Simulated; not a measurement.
# Phonons of AgBRu3 (Ru3AgB antiperovskite)

Question: is the lattice of AgBRu3 (Ru3AgB antiperovskite) stable, and if so, what are its coupling constant and resistivity?

Calculated with an electronic-structure code; DFT PBE, scalar-relativistic, plane waves, PAW.

The structure was built from a prototype and need not be the compound's stable phase.

## Step 1: The structure

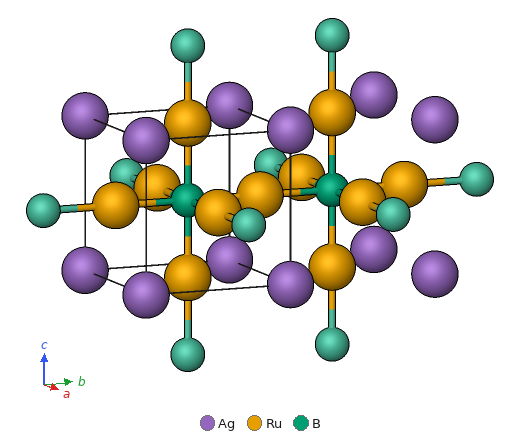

Start, viewed slightly off an axis; silver purple, ruthenium orange, boron teal. 1×2×1 cells are drawn. Some periodic images of atoms are drawn too.

## Step 2: Rough relaxation

The start is far from rest, so a relaxation with loose thresholds does the first part.

File input.yaml:

```yaml
crystal:
  lattice:
    - [3.94948, 0.0, 0.0]
    - [0.0, 3.94948, 0.0]
    - [0.0, 0.0, 3.94948]
  atoms:
    - { symbol: Ag, position: [0.0, 0.0, 0.0] }
    - { symbol: Ru, position: [0.5, 0.5, 0.0] }
    - { symbol: Ru, position: [0.5, 0.0, 0.5] }
    - { symbol: Ru, position: [0.0, 0.5, 0.5] }
    - { symbol: B, position: [0.5, 0.5, 0.5] }
kpoints:
  mp_grid: { grid: [6, 6, 6] }
hamiltonian:
  xc: pbe
scf:
  occupations: { method: gaussian, width: 0.1 }
output:
  forces: true
  stress: true
  eigenvalues: true
relax:
  adjacent_minimum: "off"
  f_tol: 0.05
  max_steps: 80
  cell: { stress_tol: 0.5 }
```

Run with:

```sh
dft run input.yaml --threads 4 --pin off --max-ram 16384MiB --backend cpu --events-out ev --progress --plain --runs-dir out
```

Numbers of over 12 decimals in the logs are rounded to 6 here.

What it wrote:

```text
The last accepted step is kept in <dir> (removed where the run ends without a failure and the disk answers)
Engine: dft, aarch64-unknown-linux-gnu
Pseudopotentials: kind: paw
Pseudopotential: Ag, paw, valence charge 19, recommended cutoff 420 eV (normal), Ag.paw
Pseudopotential: Ru, paw, valence charge 16, recommended cutoff 420 eV (normal), Ru.paw
Pseudopotential: B, paw, valence charge 3, recommended cutoff 420 eV (normal), B.paw
Functional definition: PBE
  parameter kappa = 0.804
  parameter beta = 0.066725
  exchange = pbe_x(kappa = kappa, mu = beta*pi^2/3)
  correlation = pbe_c(beta = beta)
Crystal: 5 atoms, lattice volume = 61.606 Å³
Basis set: ecut = 420 eV, 1213 PW (Γ), exchange–correlation on 54×54×54 points (8 copies of the dense FFT grid, shifted against one another)
Bands: 42, of which v1, the nominal top of the filled ones, is band 35 counted from 1 (34 counted from 0)
Symmetry: 48 space group operations
Space group: Pm-3m (ITA 221), of the structure as read, at distance tolerance 3.9e-5 Å
k-points: 20 of 216
Non-local potential: Ag, projectors of the file, l = 0: 3, l = 1: 2, l = 2: 2, l = 3: 1
Non-local potential: Ru, projectors of the file, l = 0: 3, l = 1: 2, l = 2: 2, l = 3: 1
Non-local potential: B, projectors of the file, l = 0: 2, l = 1: 2, l = 2: 1
PAW form: soft (Blöchl's): semilocal exchange-correlation on the pseudo side does not see the compensation charge
PAW one-centre angular grid: Ag, 590 points (default); XC on 64 Gauss nodes
PAW one-centre angular grid: Ru, 590 points (default); XC on 64 Gauss nodes
PAW one-centre angular grid: B, 110 points (default); XC on 64 Gauss nodes
Initial density: superposition of atomic densities (neutral atoms: chi_scale 0, normalization atom), corrected by the library's trained network
Initial wavefunctions: pseudopotential atomic-orbital guess
Functional: x = pbe(κ = 0.804, μ = 0.219515), c = pbe(β = 0.066725)
SCF iter   1: F=—  HF=-25379.891109 eV  |F-HF|=—  |Δ(HF+E_count)|=         —  Δρ=5.06e-3  dr2=8.16e-3  ethr=1.77e-3  ⟨swp⟩=5.4  Hψ=2828  notcnv=0
preconditioner: auto → Kerker (q_TF=auto, 2.787 Å⁻¹)  [metal: Δε(μ)=0.019 eV  Ē_g=6.888 eV  σ=0.100 eV  W_gap=0.11  n_scr=26 (ndim 8)  ℏωp=29.2 eV  f_vac=0.000  D(μ)=9.96/eV (n_scr^D=170)]
SCF iter   2: F=—  HF=-25379.891854 eV  |F-HF|=—  |Δ(HF+E_count)|=   7.45e-4  Δρ=2.68e-3  dr2=2.22e-3  ethr=1.17e-5  ⟨swp⟩=2.1  Hψ=1547  notcnv=0
SCF iter   3: F=—  HF=-25379.891567 eV  |F-HF|=—  |Δ(HF+E_count)|=   2.87e-4  Δρ=3.34e-4  dr2=6.95e-5  ethr=3.17e-6  ⟨swp⟩=2.0  Hψ=1127  notcnv=0
SCF iter   4: F=—  HF=-25379.891429 eV  |F-HF|=—  |Δ(HF+E_count)|=   1.38e-4  Δρ=1.09e-4  dr2=5.33e-6  ethr=9.93e-8  ⟨swp⟩=2.1  Hψ=1331  notcnv=0
SCF iter   5: F=—  HF=-25379.891428 eV  |F-HF|=—  |Δ(HF+E_count)|=   8.43e-7  Δρ=2.25e-5  dr2=2.14e-7  ethr=7.62e-9  ⟨swp⟩=2.1  Hψ=1115  notcnv=0
SCF iter   6: F=-25379.891428 eV  HF=-25379.891428 eV  |F-HF|=3.77e-8  |Δ(HF+E_count)|=   8.01e-9  Δρ=7.20e-6  dr2=5.14e-8  ethr=1.43e-10  ⟨swp⟩=7.8  Hψ=3395  notcnv=0
SCF 1 converged in 6 iterations: F = -25379.891428 eV  dr2 = 5.14e-8
  greatest PAW one-centre occupation: 1.001 electrons in one spin orbital (limit 2), on the Ag atom at site 0 (counted from 0), in its partial waves of l = 0
relax step   1: F+E_penalty+E_count = -25379.89142844 eV  Δ(F+E_penalty+E_count) = +0.000e0 eV  max|allowed force component| = 3.387e-29 eV/Å  Δτ_max = 0.0000 Å  P = +30.442 GPa  Ω = 61.606 Å³  (6 SCF iters, dr2 threshold 1.00e-7 eV, accepted)
Crystal: 5 atoms, lattice volume = 69.849 Å³
Basis set: ecut = 420 eV, 1357 PW (Γ), exchange–correlation on 54×54×54 points (8 copies of the dense FFT grid, shifted against one another)
Initial density: handed on by an earlier stage of this run
Initial wavefunctions: those handed on with the density
iter 1 solved again at ethr=1.22e-3 eV; its pass at ethr=3.10e-3 eV (dr2=8.56e-1 eV) is discarded
SCF iter   1: F=—  HF=-25380.697866 eV  |F-HF|=—  |Δ(HF+E_count)|=         —  Δρ=2.66e-2  dr2=8.67e-1  ethr=1.22e-3  ⟨swp⟩=1.0  Hψ=3548  notcnv=0
preconditioner: auto → Kerker (q_TF=auto, 2.729 Å⁻¹)  [metal: Δε(μ)=0.010 eV  Ē_g=6.126 eV  σ=0.100 eV  W_gap=0.06  n_scr=26 (ndim 8)  ℏωp=27.4 eV  f_vac=0.000  D(μ)=10.52/eV (n_scr^D=170)]
SCF iter   2: F=—  HF=-25380.559602 eV  |F-HF|=—  |Δ(HF+E_count)|=   1.38e-1  Δρ=1.39e-2  dr2=2.75e-1  ethr=1.22e-3  ⟨swp⟩=2.0  Hψ=1004  notcnv=0
SCF iter   3: F=—  HF=-25380.492389 eV  |F-HF|=—  |Δ(HF+E_count)|=   6.72e-2  Δρ=2.65e-3  dr2=9.55e-3  ethr=3.93e-4  ⟨swp⟩=2.0  Hψ=1377  notcnv=0  defer=17
SCF iter   4: F=—  HF=-25380.490240 eV  |F-HF|=—  |Δ(HF+E_count)|=   2.15e-3  Δρ=6.66e-4  dr2=2.64e-4  ethr=1.36e-5  ⟨swp⟩=2.0  Hψ=1189  notcnv=0  defer=17
SCF iter   5: F=—  HF=-25380.490140 eV  |F-HF|=—  |Δ(HF+E_count)|=   1.00e-4  Δρ=2.22e-4  dr2=4.29e-5  ethr=3.77e-7  ⟨swp⟩=2.0  Hψ=1453  notcnv=0  defer=17
SCF iter   6: F=—  HF=-25380.490132 eV  |F-HF|=—  |Δ(HF+E_count)|=   7.40e-6  Δρ=5.24e-5  dr2=3.36e-6  ethr=6.13e-8  ⟨swp⟩=1.7  Hψ=913  notcnv=0  defer=17
SCF iter   7: F=-25380.490132 eV  HF=-25380.490132 eV  |F-HF|=1.16e-8  |Δ(HF+E_count)|=   6.11e-7  Δρ=1.08e-5  dr2=6.40e-8  ethr=7.14e-10  ⟨swp⟩=9.0  Hψ=3292  notcnv=0
SCF 2 converged in 7 iterations: F = -25380.490132 eV  dr2 = 6.40e-8
relax step   2: F+E_penalty+E_count = -25380.49013162 eV  Δ(F+E_penalty+E_count) = -5.987e-1 eV  max|allowed force component| = 1.251e-29 eV/Å  Δτ_max = 0.0000 Å  P = -3.127 GPa  Ω = 69.849 Å³  energy of the carried Pulay correction = -5.779e-3 eV  (7 SCF iters, dr2 threshold 5.00e-7 eV, accepted)
Crystal: 5 atoms, lattice volume = 68.989 Å³
iter 1 solved again at ethr=1.11e-5 eV; its pass at ethr=3.10e-3 eV (dr2=7.74e-3 eV) is discarded
SCF iter   1: F=—  HF=-25380.502644 eV  |F-HF|=—  |Δ(HF+E_count)|=         —  Δρ=2.60e-3  dr2=7.68e-3  ethr=1.11e-5  ⟨swp⟩=1.0  Hψ=3416  notcnv=0
preconditioner: auto → Kerker (q_TF=auto, 2.735 Å⁻¹)  [metal: Δε(μ)=0.018 eV  Ē_g=6.096 eV  σ=0.100 eV  W_gap=0.10  n_scr=26 (ndim 8)  ℏωp=27.6 eV  f_vac=0.000  D(μ)=11.93/eV (n_scr^D=202)]
SCF iter   2: F=—  HF=-25380.501405 eV  |F-HF|=—  |Δ(HF+E_count)|=   1.24e-3  Δρ=1.29e-3  dr2=2.23e-3  ethr=1.10e-5  ⟨swp⟩=1.4  Hψ=848  notcnv=0
SCF iter   3: F=—  HF=-25380.500876 eV  |F-HF|=—  |Δ(HF+E_count)|=   5.29e-4  Δρ=2.57e-4  dr2=9.69e-5  ethr=3.18e-6  ⟨swp⟩=2.0  Hψ=1073  notcnv=0
SCF iter   4: F=—  HF=-25380.500776 eV  |F-HF|=—  |Δ(HF+E_count)|=   9.97e-5  Δρ=6.05e-5  dr2=2.63e-6  ethr=1.38e-7  ⟨swp⟩=2.0  Hψ=1182  notcnv=0
iter 5 did not close the SCF: its close was put off for the readings that it lacked (scf_convergence_deferred on its scf_iter line)
SCF iter   5: F=-25380.500776 eV  HF=-25380.500776 eV  |F-HF|=2.37e-7  |Δ(HF+E_count)|=   5.79e-7  Δρ=1.95e-5  dr2=3.21e-7  ethr=3.75e-9  ⟨swp⟩=2.1  Hψ=1527  notcnv=0
SCF iter   6: F=-25380.500776 eV  HF=-25380.500776 eV  |F-HF|=1.23e-8  |Δ(HF+E_count)|=   6.32e-8  Δρ=5.16e-6  dr2=2.20e-8  ethr=4.59e-10  ⟨swp⟩=2.1  Hψ=2799  notcnv=0
SCF 3 converged in 6 iterations: F = -25380.500776 eV  dr2 = 2.20e-8
relax step   3: F+E_penalty+E_count = -25380.50077569 eV  Δ(F+E_penalty+E_count) = -1.064e-2 eV  max|allowed force component| = 9.348e-30 eV/Å  Δτ_max = 0.0000 Å  P = -0.599 GPa  Ω = 68.989 Å³  energy of the carried Pulay correction = -5.210e-3 eV  (6 SCF iters, dr2 threshold 5.00e-7 eV, accepted)
[...]
relax step   4: F+E_penalty+E_count = -25380.50127452 eV  Δ(F+E_penalty+E_count) = -4.988e-4 eV  max|allowed force component| = 1.551e-29 eV/Å  Δτ_max = 0.0000 Å  P = +0.017 GPa  Ω = 68.788 Å³  energy of the carried Pulay correction = -5.076e-3 eV  (6 SCF iters, dr2 threshold 5.00e-7 eV, accepted)
Basis set: ecut = 420 eV, 1357 PW (Γ), exchange–correlation on 60×60×60 points (8 copies of the dense FFT grid, shifted against one another)
Initial wavefunctions: pseudopotential atomic-orbital guess (no wavefunctions were taken with the density)
iter 1 solved again at ethr=1.33e-7 eV; its pass at ethr=3.10e-3 eV (dr2=9.29e-5 eV) is discarded
SCF iter   1: F=—  HF=-25380.506396 eV  |F-HF|=—  |Δ(HF+E_count)|=         —  Δρ=4.86e-4  dr2=1.01e-5  ethr=1.33e-7  ⟨swp⟩=3.0  Hψ=4994  notcnv=0
preconditioner: auto → Kerker (q_TF=auto, 2.736 Å⁻¹)  [metal: Δε(μ)=0.013 eV  Ē_g=6.122 eV  σ=0.100 eV  W_gap=0.07  n_scr=26 (ndim 8)  ℏωp=27.6 eV  f_vac=0.000  D(μ)=11.81/eV (n_scr^D=202)]
SCF iter   2: F=—  HF=-25380.506652 eV  |F-HF|=—  |Δ(HF+E_count)|=   2.56e-4  Δρ=2.50e-4  dr2=2.53e-6  ethr=1.45e-8  ⟨swp⟩=1.1  Hψ=842  notcnv=0
SCF iter   3: F=—  HF=-25380.506735 eV  |F-HF|=—  |Δ(HF+E_count)|=   8.28e-5  Δρ=1.83e-5  dr2=2.56e-8  ethr=3.61e-9  ⟨swp⟩=2.3  Hψ=1251  notcnv=0
iter 4 did not close the SCF: its close was put off for the readings that it lacked (scf_convergence_deferred on its scf_iter line)
SCF iter   4: F=-25380.506735 eV  HF=-25380.506735 eV  |F-HF|=2.15e-9  |Δ(HF+E_count)|=   2.46e-7  Δρ=2.64e-6  dr2=1.70e-9  ethr=3.65e-11  ⟨swp⟩=2.1  Hψ=1434  notcnv=0
iter 5 did not close the SCF: its close was put off for the readings that it lacked (scf_convergence_deferred on its scf_iter line)
SCF iter   5: F=-25380.506735 eV  HF=-25380.506735 eV  |F-HF|=7.64e-11  |Δ(HF+E_count)|=   2.70e-9  Δρ=4.53e-7  dr2=1.16e-10  ethr=2.43e-12  ⟨swp⟩=2.0  Hψ=1128  notcnv=0
SCF iter   6: F=-25380.506735 eV  HF=-25380.506735 eV  |F-HF|=3.64e-12  |Δ(HF+E_count)|=  3.64e-11  Δρ=1.08e-7  dr2=7.06e-12  ethr=1.00e-12  ⟨swp⟩=2.0  Hψ=2402  notcnv=0
SCF 5 converged in 6 iterations: F = -25380.506735 eV  dr2 = 7.06e-12
relax step   5: F+E_penalty+E_count = -25380.50673498 eV  Δ(F+E_penalty+E_count) = -5.460e-3 eV  max|allowed force component| = 1.001e-29 eV/Å  Δτ_max = 0.0000 Å  P = +0.065 GPa  Ω = 68.788 Å³  stress off target by 6.54e-2 GPa  SCF on the basis re-selected at this cell (its energy is not comparable with the rows above)  (6 SCF iters)
basis re-selected at this cell: Δ(F+E_penalty+E_count) = -5.460e-3 eV, ΔP = +0.048 GPa vs the last step (what re-selecting the basis moved, of the pressure what is left beyond the Pulay correction that the steps carried, after the strain that the cell walked since its last selection, with what the two solves' SCF thresholds leave and, on support functions, any second-order correction that the steps lacked; it is no measure of the basis error at this ecutwfc). The dense FFT grid was sized anew with the basis: this SCF ran on 30×30×30 points, the steps before it on 27×27×27, so part of this shift can come from that change (see relax.cell in the input reference). [rest of the remark cut]
SCF converged after 6 iterations
Free energy (F): -25380.506735 eV
Harris-Foulkes:  -25380.506735 eV  (|F-HF|=3.64e-12)
Internal energy: -25380.447710 eV  (E = F + TS)
E sigma→0 (E₀):  -25380.477223 eV
Entropy (-TS):   -0.059025 eV (-11.805 meV/atom)
Fermi energy:    18.616459 eV
--- Per-component energies (eV) ---
  E_band       = -540.060850
  E_kinetic    = 2116.266974
  E_local      = -6585.065583  (includes V_loc(G=0)·N_el)
  E_nonlocal   = 1124.855395
  E_hartree    = 2435.211279
  E_xc         = -786.812033
  E_vxc        = -988.166114  (∫ρ·V_xc dr)
  E_paw        = -14362.760651  (= ΣΔE_a)
  E_vpaw       = -1078.373875  (= ΣTr[D̂ρ^β])
  E_aug_tail   = -0.000229  (compensation charges beyond the density's cutoff)
  E_ewald      = -9322.142863
  E_smearing   = -0.059025  (= −TS)
  E_closure    = 0.000000  (closes the sum)
  Σ components = -25380.506735   (vs F -25380.506735, Δ=0.00e0)
--- Forces (eV/Å), atoms counted from 1 ---
  atom   1  Ag     0.00000000     0.00000000    -0.00000000
  atom   2  Ru    -0.00000000    -0.00000000     0.00000000
  atom   3  Ru    -0.00000000     0.00000000     0.00000000
  atom   4  Ru    -0.00000000    -0.00000000    -0.00000000
  atom   5  B     -0.00000000    -0.00000000    -0.00000000
  max |Σ_I F_I| component: 3.14e-30 eV/Å
--- Stress (GPa, compression-positive) ---
        0.065425       0.000000      -0.000000
        0.000000       0.065425      -0.000000
       -0.000000       0.000000       0.065425
  P = ⅓ Tr σ = 0.0654 GPa (0.654 kbar)
--- Band table (eV; the first three rows and the last of 20) ---
  k-point 0: bands = [... 31 lower, 18.2835, 18.2835, 18.6939, 18.6939, 18.6939, 19.7891, 19.9470, 19.9470, ... 3 higher]
  k-point 1: bands = [... 31 lower, 18.2464, 18.6163, 18.6163, 18.6562, 18.7753, 19.5509, 19.9477, 20.5548, ... 3 higher]
  k-point 2: bands = [... 31 lower, 17.9468, 18.1549, 18.1766, 18.1766, 18.5867, 18.9621, 19.9489, 21.4935, ... 3 higher]
  k-point 19: bands = [... 31 lower, 17.8662, 18.8946, 18.8946, 19.0206, 19.0206, 19.0206, 19.6719, 19.6719, ... 3 higher]
--- Relaxed structure (4 steps of the walk, 4 accepted, 1 SCFs on fresh bases) ---
  F+E_penalty+E_count = -25380.50673498 eV   max|allowed force component| = 1.001e-29 eV/Å   (the final SCF, on the basis selected at the relaxed cell)
  cell:  # Å, volume = 68.7884 Å³
    - [4.097369, 0, 0]
    - [0, 4.097369, 0]
    - [0, 0, 4.097369]
  atoms:
    - { symbol: Ag, position: [0, 0, 0] }
    - { symbol: Ru, position: [0.5, 0.5, 0] }
    - { symbol: Ru, position: [0.5, 0, 0.5] }
    - { symbol: Ru, position: [0, 0.5, 0.5] }
    - { symbol: B, position: [0.5, 0.5, 0.5] }
```

It took 5.3 s on 4 threads of Arm Neoverse V1, shared host; peak memory 0.41 GiB; 19 s of CPU time.

The steps of the relaxation:

```
step  energy less that of the first step (eV)  largest force component (eV/Å)  pressure (GPa)  volume (Å³)
   1                                   0.0000                          0.0000           30.44        61.61
   2                                  -0.5987                          0.0000           -3.13        69.85
   3                                  -0.6093                          0.0000           -0.60        68.99
   4                                  -0.6098                          0.0000            0.02        68.79
  5*                                  -0.6153                          0.0000            0.07        68.79
```

Relaxation steps marked * repeat the geometry before them on a plane-wave basis chosen anew for their cell, so energy and pressure can jump there.

Forces are held to the 48 operations that the run works with; a distortion that breaks them can't arise in this run.

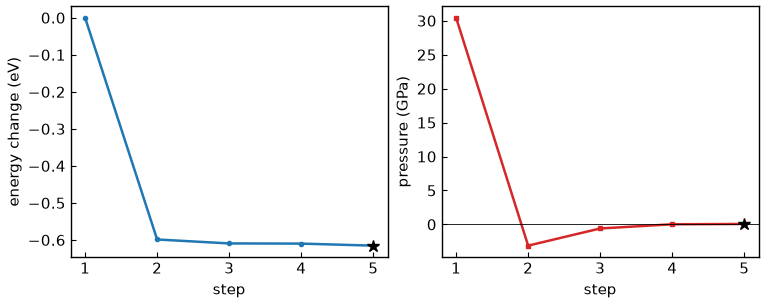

Energy and pressure along the relaxation. Stars mark steps on a basis chosen anew.

```
conventional cell, symmetrised  before  after   change
                         a (Å)   3.949  4.097   +3.7 %
                         b (Å)   3.949  4.097   +3.7 %
                         c (Å)   3.949  4.097   +3.7 %
              volume (Å³/atom)   12.32  13.76  +11.7 %
```

Final coordinates:

```cif
data_structure
_symmetry_space_group_name_H-M 'P 1'
_symmetry_Int_Tables_number 1
_cell_length_a 4.0974
_cell_length_b 4.0974
_cell_length_c 4.0974
_cell_angle_alpha 90.000
_cell_angle_beta 90.000
_cell_angle_gamma 90.000
_cell_volume 68.79
loop_
_atom_site_label
_atom_site_type_symbol
_atom_site_fract_x
_atom_site_fract_y
_atom_site_fract_z
_atom_site_occupancy
Ag1 Ag 0.00000 0.00000 0.00000 1
Ru2 Ru 0.50000 0.50000 0.00000 1
Ru3 Ru 0.50000 0.00000 0.50000 1
Ru4 Ru 0.00000 0.50000 0.50000 1
B5 B 0.50000 0.50000 0.50000 1
```

This step gave:

- pressure: 0.06543 GPa
- volume per atom: 13.76 Å³/atom
- metallic on mesh: yes
- gap on the k-mesh: 0 eV

The largest force is now zero by symmetry and the largest stress component 0.065 GPa.

## Step 3: Relaxation

Lattice constant and positions set the bands and the force constants, so the cell is relaxed first.

input.yaml, the sections that differ from step 2:

```yaml
crystal:
  lattice:
    - [4.0973685939, 0.0, 0.0]
    - [0.0, 4.0973685939, 0.0]
    - [0.0, 0.0, 4.0973685939]
  atoms:
    - { symbol: Ag, position: [0.0, 0.0, 0.0] }
    - { symbol: Ru, position: [0.5, 0.5, 0.0] }
    - { symbol: Ru, position: [0.5, 0.0, 0.5] }
    - { symbol: Ru, position: [0.0, 0.5, 0.5] }
    - { symbol: B, position: [0.5, 0.5, 0.5] }
relax:
  adjacent_minimum: "off"
  f_tol: 0.005
  max_steps: 80
  cell: { stress_tol: 0.05 }
# kpoints, hamiltonian, scf, output: as in step 2
```

What it wrote:

```text
[the first part of the log is left out]
  E_ewald      = -9320.865582
  E_smearing   = -0.059054  (= −TS)
  E_closure    = 0.000000  (closes the sum)
  Σ components = -25380.506740   (vs F -25380.506740, Δ=0.00e0)
[...]
--- Stress (GPa, compression-positive) ---
       -0.021495       0.000000      -0.000000
        0.000000      -0.021495      -0.000000
       -0.000000      -0.000000      -0.021495
  P = ⅓ Tr σ = -0.0215 GPa (-0.215 kbar)
--- Band table (eV; the first three rows and the last of 20) ---
[...]
--- Relaxed structure (2 steps of the walk, 2 accepted, 1 SCFs on fresh bases) ---
[...]
cell:  # Å, volume = 68.8167 Å³
    - [4.097930, 0, 0]
    - [0, 4.097930, 0.0]
    - [0, 0.0, 4.097930]
  atoms:
    - { symbol: Ag, position: [0, 0, 0] }
    - { symbol: Ru, position: [0.5, 0.5, 0] }
    - { symbol: Ru, position: [0.5, 0, 0.5] }
    - { symbol: Ru, position: [0, 0.5, 0.5] }
    - { symbol: B, position: [0.5, 0.5, 0.5] }
```

It took 3.3 s on 4 threads; peak memory 0.42 GiB; 12 s of CPU time.

Little changed from the start: no atom moved by 0.005 Å and no cell edge by 0.1 %.

Numbers from this step:

```
pressure : -0.02150 GPa
```

The largest force is now zero by symmetry and the largest stress component 0.021 GPa, small enough for phonons.

[end of part 1 of 2]

[Logs are printed without paths, hosts, clocks, repeated set-up lines and the standing remarks that a program may print on its own settings, such as how far it seeks lower states.]

[Hosts, paths, dates, database ids (printed as entryN), source tags and the programs' standing remarks are cut or masked in the printed files.]
